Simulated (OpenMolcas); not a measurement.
Excited-state calculation of O2 (part 1 of 3)

System: O2, multiplicity 3.
Method: MC-PDFT (tOreLYP)/ANO-R1, sfX2C (OpenMolcas 26.06).

The geometry comes from this level: PBE0-D4/def2-TZVP.

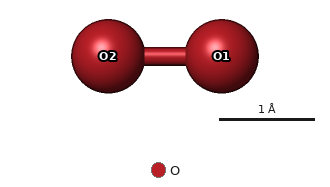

**Figure 1.** The structure as given in the input (ball-and-stick view, seen on its broad side; atoms are numbered from 1 in the order of the input). Bond lengths as drawn: O–O 1.19 Å.

**Input**
```
* O2 MC-PDFT

&GATEWAY
  XBAS
  O.ANO-R1
  End of Basis
  ZMAT
  O1
  O2 1 1.192806
  End of ZMAT
  Finite
  RX2C

&SEWARD
  GridInput
  Grid=UltraFine
  End of Grid

&RASSCF
  FileOrb
  $CurrDir/step2.RasOrb
  Spin
  3
  Nactel
  4 0 0
  Inactive
  6
  Ras2
  4
  CIRoot
  4 4 1
  OrbListing
  Few

&MCPDFT
  KSDFT
  T:OreLYP
```

Run as:
```bash
export MOLCAS_MEM=1860
pymolcas step10.inp > step10.log
```

**The program's output**
```
--- Start Module: gateway ---

                                              &GATEWAY

                       available to each process: 1.9 GB of memory, 1 thread

++    Symmetry information:
      ---------------------

                    Character Table for C1

                             E
                    a        1  x, y, xy, Rz, z, xz, Ry, yz, Rx, I
--

++    Basis set information:
      ----------------------

      Basis set label: O.ANO-R...3S2P1D.

      Electronic valence basis set:
      ------------------
      Associated Effective Charge   8.000000 au
      Associated Actual Charge      8.000000 au
      Nuclear Model: Finite nucleus - Gaussian distribution
        Gaussian exponent, Xi/bohr**(-2):  5.86314E+08

      Shell  nPrim  nBasis  Cartesian Spherical Contaminant
         s      13       3        X
         p       8       2        X
         d       4       1                 X
--

++    Molecular structure info:
      -------------------------

                    ************************************************
                    **** Cartesian Coordinates / bohr, angstrom ****
                    ************************************************

     Center  Label                x              y              z                     x              y              z
        1      O1               0.000000       0.000000       0.000000              0.000000       0.000000       0.000000
        2      O2               0.000000       0.000000       2.254077              0.000000       0.000000       1.192806
--

            Nuclear Potential Energy             28.39300060 au

--- Stop Module: gateway /rc=_RC_ALL_IS_WELL_ ---

--- Start Module: seward ---

                                              &SEWARD

                       available to each process: 1.9 GB of memory, 1 thread

               SEWARD will generate:
                  Multipole Moment integrals up to order  2
                  Kinetic Energy integrals
                  Nuclear Attraction integrals (finite nuclei - Gaussian type)
                  One-Electron Hamiltonian integrals
                  Velocity integrals
                  Relativistic X2C integrals
                  Orbital angular momentum around (  0.0000   0.0000   1.1270 )
                  Velocity quadrupole around (  0.0000   0.0000   1.1270 )
                  Two-Electron Repulsion integrals

                   Integrals are discarded if absolute value <: 1.00E-14
                   Integral cutoff threshold is set to       <: 1.00E-16

            Nuclear Potential Energy             28.39300060 au

      Basis set specifications :
      Symmetry species         a
      Basis functions           28

--- Stop Module: seward /rc=_RC_ALL_IS_WELL_ ---

--- Start Module: rasscf ---

                                              &RASSCF

                       available to each process: 1.9 GB of memory, 1 thread

      Header of the ONEINT file:
      --------------------------

      OrdInt status: non-squared

      Cartesian coordinates in angstrom:
      -----------------------------------------------------
      No.  Label        X            Y            Z
      -----------------------------------------------------
       1   O1         0.00000000   0.00000000   0.00000000
       2   O2         0.00000000   0.00000000   1.19280600
      -----------------------------------------------------
      Nuclear repulsion energy =   28.39300060

++    Wave function specifications:
      -----------------------------

      Number of closed shell electrons          12
      Number of electrons in active shells       4
      Max number of holes in RAS1 space          0
      Max nr of electrons in RAS3 space          0
      Number of inactive orbitals                6
      Number of active orbitals                  4
      Number of secondary orbitals              18
      Spin quantum number                      1.0
      State symmetry                             1
--

++    Orbital specifications:
      -----------------------

      Symmetry species                           1
                                                 a
      Frozen orbitals                            0
      Inactive orbitals                          6
      Active orbitals                            4
      RAS1 orbitals                              0
      RAS2 orbitals                              4
      RAS3 orbitals                              0
      Secondary orbitals                        18
      Deleted orbitals                           0
      Number of basis functions                 28
--

++    CI expansion specifications:
      ----------------------------

      Number of CSFs                            15
      Number of determinants                    16
      Number of root(s) required                 4
      Root chosen for geometry opt.              4
      CI roots used                              1     2     3     4
      weights                                0.250 0.250 0.250 0.250
      highest root included in the CI            4
      max. size of the explicit Hamiltonian     15
--

++    Optimization specifications:
      ----------------------------

      RASSCF algorithm: Conventional
      Maximum number of macro iterations       200
      Maximum number of SX iterations          100
      Threshold for RASSCF energy            1.000E-08
      Threshold for max MO rotation          1.000E-01
      Threshold for max BLB element          1.000E-04
      Level shift parameter                  5.000E-01
      Make Quasi-Newton update
--

      The MO-coefficients are taken from the file:
      step2.RasOrb
      Title: RASSCF average (pseudo-natural) orbitals

      Total molecular charge    0.00

      ************************************************************************************************************************
      *                                            Wave function control section                                             *
      ************************************************************************************************************************

                                         RASSCF iterations: Energy and convergence statistics
                                         ----------------------------------------------------

          iter iter root      energy       change     param      element    value   shift minimum  type update hh:mm:ss
 Nr of preliminary CI iterations:   1
        1   1    3    0  -149.50751046    0.00E+00   2.56E-06    3  15 1 -4.86E-06   0.39   0.00    SX    NO    0:00:00
        2   1    3    0  -149.50751046   -3.47E-11  -1.38E-06    5  16 1  1.55E-06   0.39   0.00    SX    NO    0:00:00
        3   1    2    0  -149.50751046   -5.17E-12   7.32E-07    6  17 1 -1.09E-06   0.39   0.00    SX    NO    0:00:00
        4   1    2    0  -149.50751046   -1.36E-12   5.92E-07    5  16 1  5.10E-07   0.39   0.00    SX    NO    0:00:00
      Convergence after  4 iterations
        5   1    2    0  -149.50751046   -1.02E-12   5.92E-07    6  17 1 -3.03E-07   0.39   0.00    SX    NO    0:00:00

      ************************************************************************************************************************
                                                      Wave function printout:
                       occupation of active orbitals, and spin coupling of open shells (u,d: Spin up or down)
      ************************************************************************************************************************

      Note: transformation to natural orbitals
      has been made, which may change the order of the CSFs.

      printout of CI-coefficients larger than  0.05 for root  1
      energy=    -149.749113
      conf/sym  1111     Coeff  Weight
             1  2uu0   0.99900 0.99801

      printout of CI-coefficients larger than  0.05 for root  2
      energy=    -149.475035
      conf/sym  1111     Coeff  Weight
             8  uu20   0.99961 0.99922

      printout of CI-coefficients larger than  0.05 for root  3
      energy=    -149.473943
      conf/sym  1111     Coeff  Weight
             3  u2u0  -0.99963 0.99927

      printout of CI-coefficients larger than  0.05 for root  4
      energy=    -149.331950
      conf/sym  1111     Coeff  Weight
             5  20uu   0.99839 0.99678
             7  02uu  -0.05671 0.00322

      Natural orbitals and occupation numbers for root  1
      sym 1:   1.996011   1.000000   1.000000   0.003989

      Natural orbitals and occupation numbers for root  2
      sym 1:   1.000000   1.000000   1.998439   0.001561

      Natural orbitals and occupation numbers for root  3
      sym 1:   1.000000   1.998537   1.000000   0.001463

      Natural orbitals and occupation numbers for root  4
      sym 1:   1.993568   0.006432   1.000000   1.000000

      ************************************************************************************************************************
      *                                                    Final results                                                     *
      ************************************************************************************************************************

++    Final optimization conditions:
      ------------------------------

      Average CI energy                            -149.50751046
      RASSCF energy for state  4                   -149.33195026
      Super-CI energy                                -0.00000000
      RASSCF energy change                           -0.00000000
      Max change in MO coefficients               6.204E-07
      Max non-diagonal density matrix element     5.923E-07
      Maximum BLB matrix element                 -3.029E-07
      (orbital pair   6,  17 in symmetry   1)
      Norm of electronic gradient            1.281E-01
--

      Final state energy(ies):
      ------------------------

::    RASSCF root number  1 Total energy:   -149.74911291
::    RASSCF root number  2 Total energy:   -149.47503541
::    RASSCF root number  3 Total energy:   -149.47394327
::    RASSCF root number  4 Total energy:   -149.33195026

++    Molecular orbitals:
      -------------------

      Pseudonatural active orbitals and approximate occupation numbers

      Molecular orbitals for symmetry species 1: a

      Orbital                 1         2         3         4         5         6         7         8         9        10
      Energy           -20.7551  -20.7543   -1.6732   -1.0995   -0.7404   -0.7251   -0.6314   -0.2212   -0.2851    0.2958
      Occ. No.           2.0000    2.0000    2.0000    2.0000    2.0000    2.0000    1.4974    1.0012    1.2496    0.2518

     1 O1     1s         0.7070   -0.7072   -0.0221   -0.0032   -0.0000   -0.0000   -0.0228   -0.0000    0.0000    0.0144
     2 O1     2s         0.0005   -0.0004    0.5662   -0.6942   -0.0000   -0.0000   -0.3136   -0.0000    0.0000    0.1609
     3 O1     3s        -0.0002    0.0003   -0.0115    0.0081   -0.0000    0.0000   -0.0515   -0.0000    0.0000   -0.8915
     4 O1     2px        0.0000   -0.0000    0.0000   -0.0000    0.6342   -0.0167   -0.0000    0.0213   -0.8048   -0.0000
     5 O1     3px       -0.0000   -0.0000   -0.0000    0.0000    0.0284   -0.0009   -0.0000    0.0025   -0.0842   -0.0000
     6 O1     2py       -0.0000   -0.0000   -0.0000   -0.0000    0.0167    0.6323   -0.0000   -0.8065   -0.0212   -0.0000
     7 O1     3py       -0.0000   -0.0000   -0.0000   -0.0000    0.0007    0.0332   -0.0000   -0.0932   -0.0022    0.0000
     8 O1     2pz        0.0006   -0.0008    0.1579    0.2068    0.0000    0.0000    0.6143   -0.0000   -0.0000    0.6532
     9 O1     3pz       -0.0006    0.0004   -0.0251    0.0268   -0.0000   -0.0000   -0.0138    0.0000   -0.0000    0.1137
    10 O1     3d2-       0.0000   -0.0000   -0.0000   -0.0000   -0.0000   -0.0000   -0.0000   -0.0000   -0.0000    0.0002
    11 O1     3d1-      -0.0000   -0.0000    0.0000   -0.0000    0.0009    0.0348    0.0000    0.0091    0.0002   -0.0000
    12 O1     3d0       -0.0001   -0.0002    0.0263    0.0176   -0.0000   -0.0000    0.0344   -0.0000   -0.0000   -0.0466
    13 O1     3d1+      -0.0000    0.0000    0.0000    0.0000    0.0329   -0.0009    0.0000   -0.0002    0.0077    0.0000
    14 O1     3d2+       0.0000   -0.0000   -0.0002   -0.0003   -0.0000   -0.0000   -0.0001   -0.0000   -0.0000    0.0046
    15 O2     1s         0.7072    0.7071   -0.0221    0.0032   -0.0000   -0.0000   -0.0228    0.0000    0.0000   -0.0144
    16 O2     2s         0.0005    0.0004    0.5662    0.6942   -0.0000   -0.0000   -0.3136    0.0000    0.0000   -0.1609
    17 O2     3s        -0.0002   -0.0003   -0.0115   -0.0081    0.0000   -0.0000   -0.0515    0.0000   -0.0000    0.8916
    18 O2     2px       -0.0000   -0.0000   -0.0000    0.0000    0.6342   -0.0167   -0.0000   -0.0213    0.8048    0.0000
    19 O2     3px       -0.0000   -0.0000   -0.0000    0.0000    0.0284   -0.0009    0.0000   -0.0025    0.0842    0.0000
    20 O2     2py        0.0000    0.0000    0.0000    0.0000    0.0167    0.6323   -0.0000    0.8065    0.0212    0.0000
    21 O2     3py        0.0000    0.0000    0.0000   -0.0000    0.0007    0.0332    0.0000    0.0932    0.0022   -0.0000
    22 O2     2pz       -0.0006   -0.0008   -0.1579    0.2068   -0.0000   -0.0000   -0.6143   -0.0000   -0.0000    0.6532
    23 O2     3pz        0.0006    0.0004    0.0251    0.0268   -0.0000    0.0000    0.0138    0.0000   -0.0000    0.1137
    24 O2     3d2-       0.0000    0.0000   -0.0000    0.0000    0.0000    0.0000   -0.0000   -0.0000    0.0000   -0.0002
    25 O2     3d1-       0.0000   -0.0000   -0.0000   -0.0000   -0.0009   -0.0348    0.0000    0.0091    0.0002   -0.0000
    26 O2     3d0       -0.0001    0.0002    0.0263   -0.0176    0.0000    0.0000    0.0344    0.0000   -0.0000    0.0466
    27 O2     3d1+       0.0000   -0.0000   -0.0000   -0.0000   -0.0329    0.0009    0.0000   -0.0002    0.0077    0.0000
    28 O2     3d2+       0.0000    0.0000   -0.0002    0.0003   -0.0000    0.0000   -0.0001    0.0000    0.0000   -0.0046
--

      Von Neumann Entropy (Root   1) =  1.02076

      Mulliken population analysis for root number:  1
      -----------------------------------------------

++    Molecular charges:
      ------------------

      Mulliken charges per centre and basis function type
      ---------------------------------------------------

                O1      O2
      1s       2.0001  2.0001
      2s       1.8177  1.8177
      2px      1.4861  1.4861
      2pz      1.1224  1.1224
      2py      1.4833  1.4833
      3s       0.0255  0.0255
      3px     -0.0015 -0.0015
      3pz      0.0121  0.0121
      3py      0.0000  0.0000
      3d2+     0.0000  0.0000
      3d1+     0.0153  0.0153
      3d0      0.0222  0.0222
      3d1-     0.0166  0.0166
      3d2-     0.0000  0.0000
      Total    8.0000  8.0000

      N-E     -0.0000  0.0000

      Total electronic charge=   16.000000

      Total            charge=   -0.000000
--

      Expectation values of various properties for root number:  1
      -----------------------------------------------------------

++    Molecular properties:
      ---------------------

      Charge (e):
                      =   -0.0000
      Dipole Moment (debye):
      Origin of the operator (angstrom)=    0.0000    0.0000    0.5964
                   X= -2.4631E-14               Y= -1.6376E-13               Z=  5.5727E-06           Total=  5.5727E-06
      Quadrupole Moment (debye*angstrom):
      Origin of the operator (angstrom)=    0.0000    0.0000    0.5964
                  XX= -9.8141E+00              XY=  1.4517E-03              XZ=  2.2280E-14              YY= -9.8692E+00
                  YZ= -4.5121E-15              ZZ= -1.0142E+01
      In traceless form (debye*angstrom)
                  XX=  1.9156E-01              XY=  2.1776E-03              XZ=  3.3420E-14              YY=  1.0900E-01
                  YZ= -6.7681E-15              ZZ= -3.0056E-01
--

      Mulliken spin population analysis for root number:  1
      ---------------------------------------------------

++    Molecular charges:
      ------------------

      Mulliken spin population per centre and basis function type
      ---------------------------------------------------

                O1      O2
      1s       0.0000 -0.0000
      2s      -0.0000  0.0000
      2px      0.5116  0.5116
      2pz      0.0000 -0.0000
      2py      0.5123  0.5123
      3s       0.0000 -0.0000
      3px     -0.0133 -0.0133
      3pz     -0.0000  0.0000
      3py     -0.0143 -0.0143
      3d2+    -0.0000  0.0000
      3d1+     0.0017  0.0017
      3d0     -0.0000  0.0000
      3d1-     0.0020  0.0020
      3d2-    -0.0000  0.0000
      Total    1.0000  1.0000

      Total electronic spin=    2.000000
--

      LoProp population analysis for root number:  1
      -----------------------------------------------

++    LoProp analysis:
      ----------------

++    Static properties:
      ------------------

      LoProp Charges per center

                   O1       O2
      Nuclear      8.0000   8.0000
      Electronic  -8.0000  -8.0000

      Total       -0.0000   0.0000
--

      Natural Bond Order analysis for root number:  1

++    Natural Bond Order analysis
      ---------------------------
      Based on LoProp computed density
      -------------------------------------------------------------------------------------
      Atom A       Atom B       Bond Order
        O1           O2             0.755
      -------------------------------------------------------------------------------------
      NBO located      1.511 electrons involved in    1 bonds.
      NBO located      1.002 non-bonded electrons on atom O1
      NBO located      1.002 non-bonded electrons on atom O2
      The remaining    4.847 electrons are to be considered as diffuse
--

--

      Von Neumann Entropy (Root   2) =  1.00919

      Mulliken population analysis for root number:  2
      -----------------------------------------------

++    Molecular charges:
      ------------------

      Mulliken charges per centre and basis function type
      ---------------------------------------------------
```

Run time: the OpenMolcas run behind this (2 atoms in its input) took 2.7 s (wall time) on one thread of Intel Xeon 6975P-C (Granite Rapids). The host was shared with other jobs.
